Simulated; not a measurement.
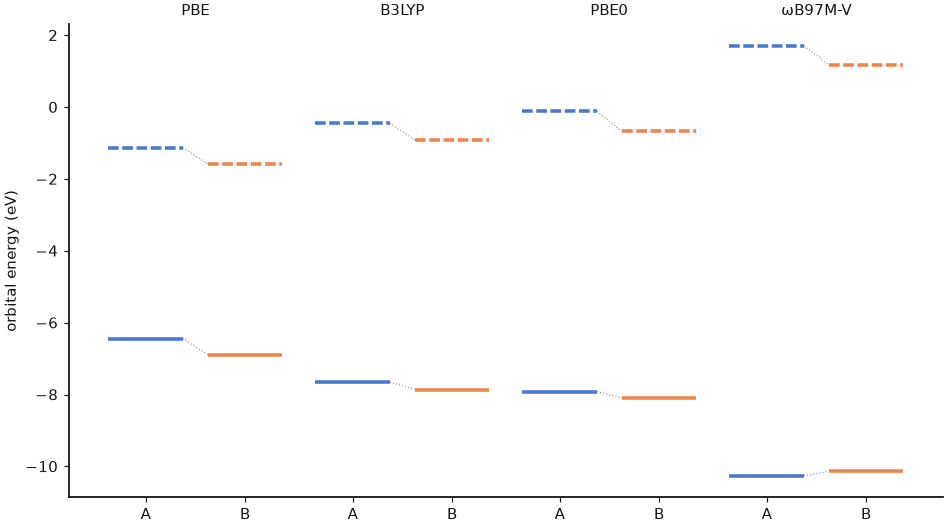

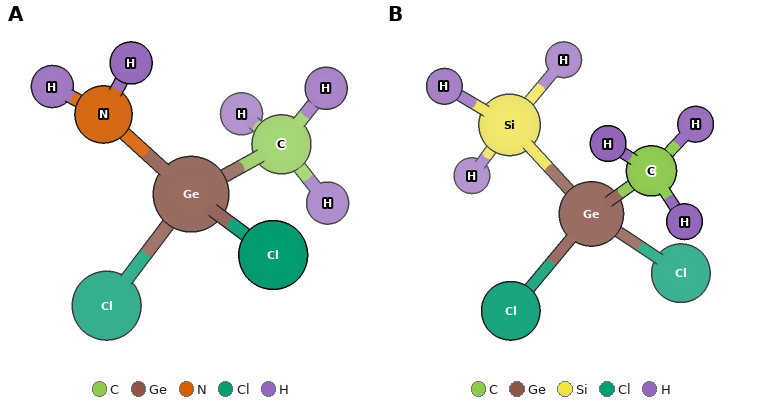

One change: A, CH₅Cl₂GeN (SMILES [CH3][Ge]([NH2])([Cl])[Cl]), becomes B, CH₆Cl₂GeSi (SMILES [CH3][Ge]([SiH3])([Cl])[Cl]). NH₂ on Ge is replaced by SiH₃. HOMO (solid) and LUMO (dashed) computed in def2-TZVPP at PBE0-D4/def2-TZVP geometries, both minima by their frequencies, gas phase. Empty levels above zero depend strongly on the basis.

What does the change do to HOMO and LUMO?

PBE: the HOMO falls by 0.45 eV, the LUMO falls by 0.46 eV, and the separation goes from 5.32 to 5.31 eV. B3LYP: the HOMO falls by 0.21 eV, the LUMO falls by 0.47 eV, and the separation goes from 7.20 to 6.94 eV. PBE0: the HOMO falls by 0.17 eV, the LUMO falls by 0.57 eV, and the separation goes from 7.80 to 7.41 eV. ωB97M-V: the HOMO rises by 0.13 eV, the LUMO falls by 0.53 eV, and the separation goes from 11.96 to 11.31 eV.

Do the functionals agree on the effect?

Not on every direction; the HOMO shift lies between −0.45 and 0.13 eV and the LUMO shift between −0.57 and −0.46 eV, while the separations themselves differ by up to 6.6 eV between functionals.
